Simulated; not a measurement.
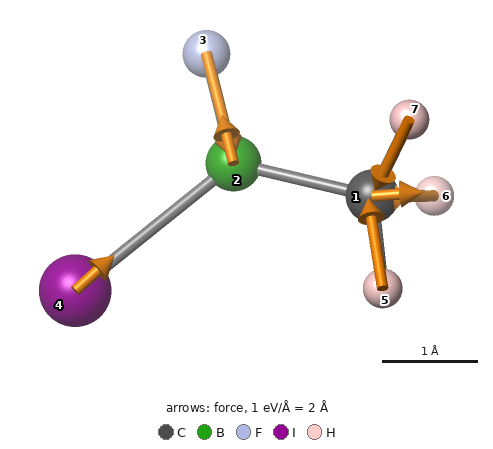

Starting geometry of CH₃BFI with the computed forces as orange arrows. Style: ball-and-stick. Shown at a tilt.

The start comes from PBE-D4/def2-SVP.

Theory: RKS PBE0-D4/def2-TZVP. (force threshold 0.005 eV/Å; at most 150 steps)

What follows when this structure is relaxed?

It isn't relaxed: the largest force vector, on F3, is 0.64 eV/Å. The final displacements have little in common with the starting forces (cosine between the two patterns 0.23). The energy falls by 0.59 kcal/mol in 34 accepted moves (44 points after the start). Largest force component: 0.47 eV/Å at the start, 0.0048 eV/Å at the end. The line search rejected the trial steps at points 6, 8, 9, 16, 18, 19, 26, 27 and more of the run, counted from 0. The forces were under the threshold at step 5 (counted from 0), but the run went on from there. H6 moves most after the best rigid fit: 0.59 Å. Largest moves by element: H 0.59 Å, F 0.57 Å, I 0.56 Å, B 0.09 Å, C 0.04 Å. Among the contacts that change: C1–H6 1.112 → 1.095 Å, B2–F3 1.330 → 1.315 Å, B2–I4 2.163 → 2.149 Å, C1–H5 1.104 → 1.093 Å. Among the angles between lasting bonds that change: B2–C1–H5 114.4° → 110.7°, H5–C1–H6 108.9° → 105.9°, H6–C1–H7 105.9° → 108.8°. Among other motions, groups turn about C1–B2 by about 55°.

The PBE0-D4/def2-TZVP relaxation behind this (7 atoms in its input) took 2.2 min of wall time on 2 threads (processor not recorded). Command: `dft run in.yaml --threads 2 --pin off --events-out ev --progress --plain --max-ram 32768MiB --backend cpu`. The program was a development build.
